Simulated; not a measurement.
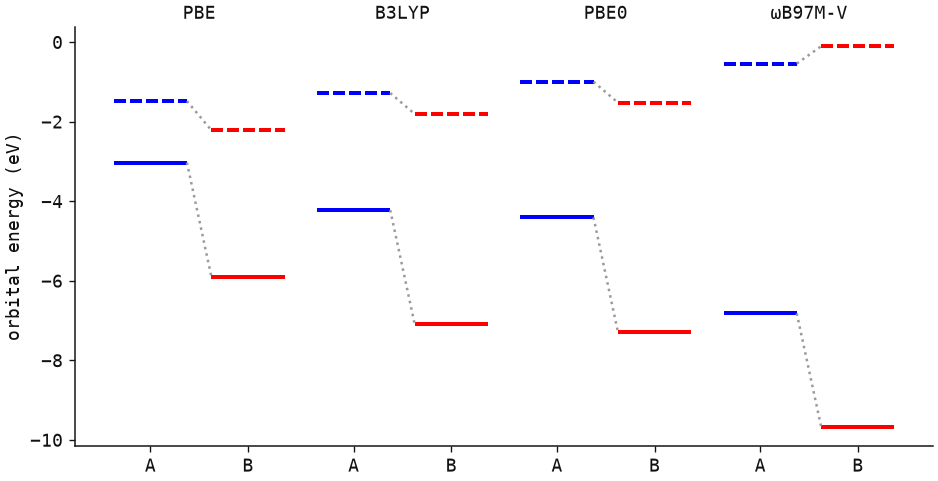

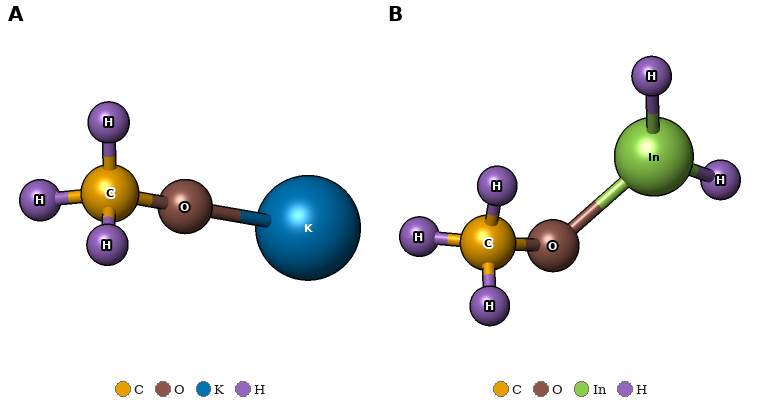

One change: A, CH₃KO (SMILES C[O][K]), becomes B, CH₅InO (SMILES C[O][InH2]). K on O is replaced by InH₂. HOMO (solid) and LUMO (dashed) computed in def2-TZVPP at PBE0-D4/def2-TZVP geometries, both minima by their frequencies, gas phase.

**What does the change do to HOMO and LUMO?**

PBE: the HOMO falls by 2.87 eV, the LUMO falls by 0.73 eV, and the separation goes from 1.55 to 3.68 eV. B3LYP: the HOMO falls by 2.86 eV, the LUMO falls by 0.53 eV, and the separation goes from 2.94 to 5.28 eV. PBE0: the HOMO falls by 2.88 eV, the LUMO falls by 0.52 eV, and the separation goes from 3.41 to 5.77 eV. ωB97M-V: the HOMO falls by 2.85 eV, the LUMO rises by 0.44 eV, and the separation goes from 6.28 to 9.57 eV.

**Do the functionals agree on the effect?**

Not on every direction; the HOMO shift lies between −2.88 and −2.85 eV and the LUMO shift between −0.73 and 0.44 eV, while the separations themselves differ by up to 5.9 eV between functionals.

Note: core potentials past krypton; spin-orbit coupling is left out, and with In it can shift these values.
